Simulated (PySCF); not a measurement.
C5H15B2N

Input file:

```
{"job": {"kind": "nmr", "xc": "PBE0", "basis": "pcSseg-1"}, "charge": 0, "multiplicity": 1}
B     -0.187257    -1.676940     0.105825
N     -0.882919    -0.244686     0.300400
C     -2.263135    -0.150174    -0.180400
C     -2.938565     1.160998     0.199598
C      0.089990     0.682846    -0.302657
B      1.509490     0.043139     0.178600
C      2.683603     0.024200    -0.869229
C      3.974095     0.097433    -0.568760
H     -0.383364    -2.071260    -0.991223
H     -0.499798    -2.416147     0.977315
H      1.028433    -1.350810     0.213615
H     -0.878369    -0.062883     1.301727
H     -2.243769    -0.266565    -1.266477
H     -2.820721    -0.993123     0.237639
H     -3.971597     1.155655    -0.137553
H     -2.933032     1.299347     1.279729
H     -2.435895     2.007500    -0.261662
H     -0.035450     0.632787    -1.385288
H     -0.098159     1.714518     0.007489
H      1.787431     0.235964     1.311993
H      2.430462    -0.061232    -1.923027
H      4.757687     0.083093    -1.312652
H      4.306084     0.183324     0.454194
```

Launched as:

```sh
OMP_NUM_THREADS=1 python probes_run.py task.json out
```

Geometry: GFN2-xTB.

These are results of PBE0/pcSseg-1, SCF density, gas phase, non-relativistic in PySCF 2.14.0, not measurements.

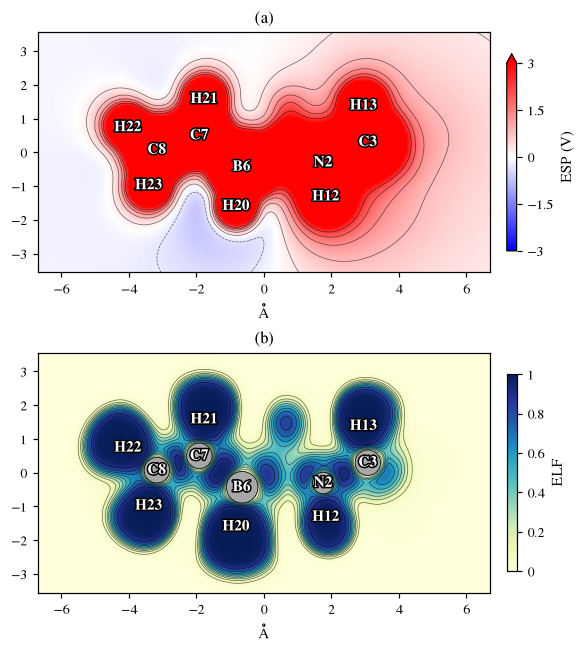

Figure 1. (a) electrostatic potential; (b) electron localisation function on the plane of atoms C7, C8 and H22. Grey discs cover the atomic cores in the ELF map.

What does the map show?

The plane passes through N, C, B and H nuclei. C–C (1.33 Å): the ELF peaks at about 0.90 between the atoms; a short, multiple covalent bond. C–N (1.46 Å): the ELF peaks at about 0.95 between the atoms; a covalent bond. C–B (1.57 Å): the ELF peaks at about 1 between the atoms, as expected for localised, covalent bonding. N–H (1.02 Å): the ELF climbs to about 1 towards the hydrogen, as it does in any bond to H; an ordinary covalent bond to hydrogen. In this plane, outside the dense part of the molecule, the potential is most negative (−0.7 V) near H20.

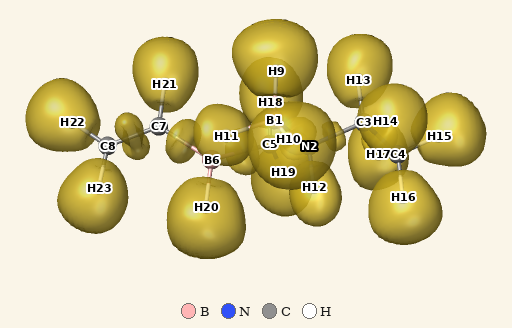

Figure 2. Isosurface of the electron localisation function at 0.8 (yellow), seen from one side. Core shells and regions of very low density are left out.

What do the ELF domains correspond to?

The ELF exceeds this value in two regions between bonded B–C atoms (shared pairs), one region between bonded B–N atoms (shared pairs), two regions between bonded C–C atoms (shared pairs), two regions between bonded C–N atoms (shared pairs) and 15 regions around hydrogen nuclei.

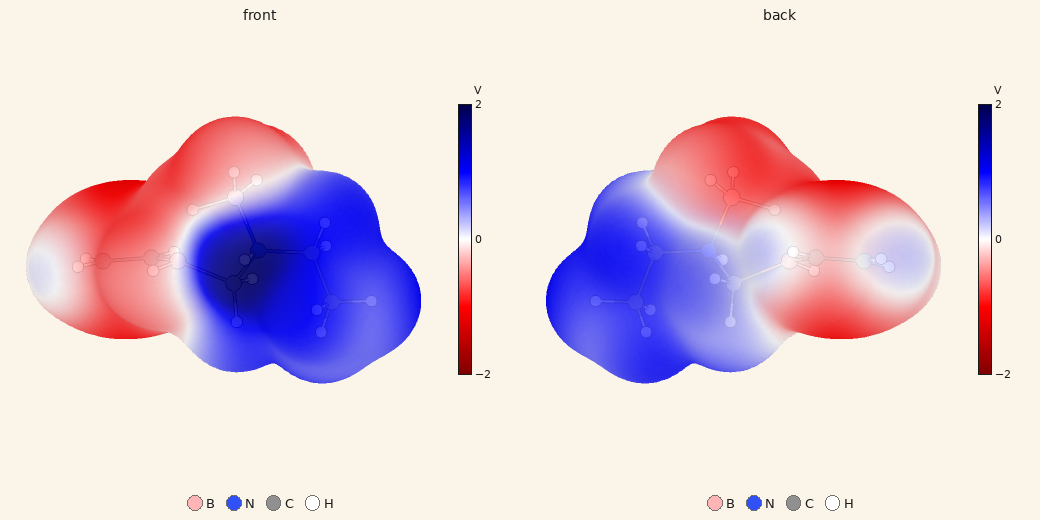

Figure 3. The electrostatic potential painted on the density surface at 0.001 e/bohr³, seen from the front and from behind; red is negative and blue positive.

Describe the electrostatic potential map.

The most negative region (about −1.1 V, or −25 kcal/mol for a unit charge) lies over the π face of C7 and C8, the most positive (about +1.8 V, or +42 kcal/mol for a unit charge) over H12.

The PBE0/pcSseg-1 NMR shielding run behind this (23 atoms in its input) took 87 s on one thread of Arm Neoverse N1, with a peak memory of 1 GiB. The host was shared with other jobs.
